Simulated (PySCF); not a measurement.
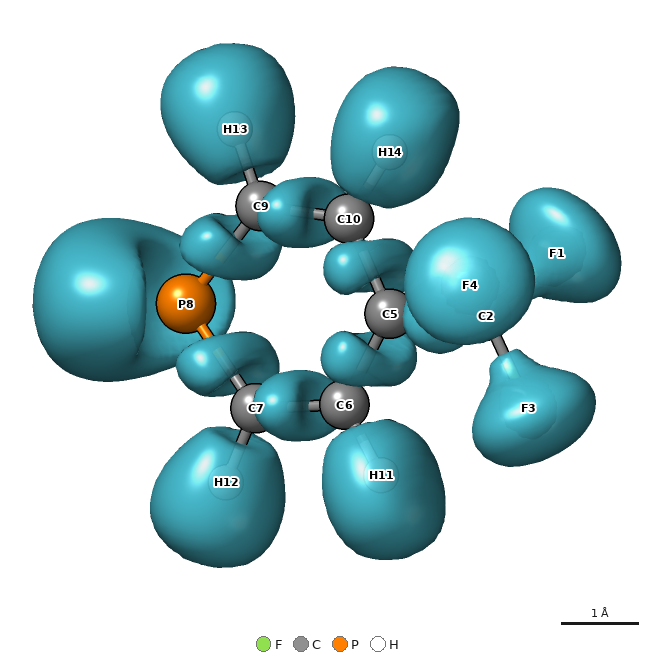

Figure. C6H4F3P. Isosurface of the ELF at 0.75 (cyan), seen at a tilt. Core shells and regions of very low density are left out.

Geometry: GFN2-xTB.

These are results of PySCF, PBE0/pcSseg-1, SCF density, gas phase, non-relativistic, not measurements.

```xyz
14

F     2.3298    1.0868   -0.9483
C     1.9162    0.2512    0.0227
F     2.6277   -0.8750   -0.1188
F     2.3218    0.8089    1.1826
C     0.4304    0.0335   -0.0069
C    -0.0800   -1.2569    0.0542
C    -1.4310   -1.5247    0.0472
P    -2.6975   -0.3403   -0.0315
C    -1.7473    1.1123   -0.0907
C    -0.3727    1.1680   -0.0733
H     0.6170   -2.0824    0.1059
H    -1.7401   -2.5608    0.0961
H    -2.2910    2.0465   -0.1444
H     0.1161    2.1324   -0.1169
```

Q: What do the ELF domains correspond to?

A: At this value the surface marks out five regions between bonded C–C atoms (shared pairs), two regions between bonded C–P atoms (shared pairs), four regions around hydrogen nuclei, three regions on F in which the atom's valence shell and bonds are merged and one lobe on P, pointing away from the bonds (lone pairs). Profiles from the grid: C–F (1.34 Å): the ELF peaks at about 0.85 between the atoms: a shared but strongly polarised pair. C–C (1.38 Å): the ELF peaks at about 0.95 between the atoms; localised, covalent bonding.

Timing: the PBE0/pcSseg-1 NMR shielding run behind this (14 atoms in its input) needed 40 s of wall time on one thread of Arm Neoverse V2, with a peak memory of 0.89 GiB. The host was shared with other jobs, which can slow a run.
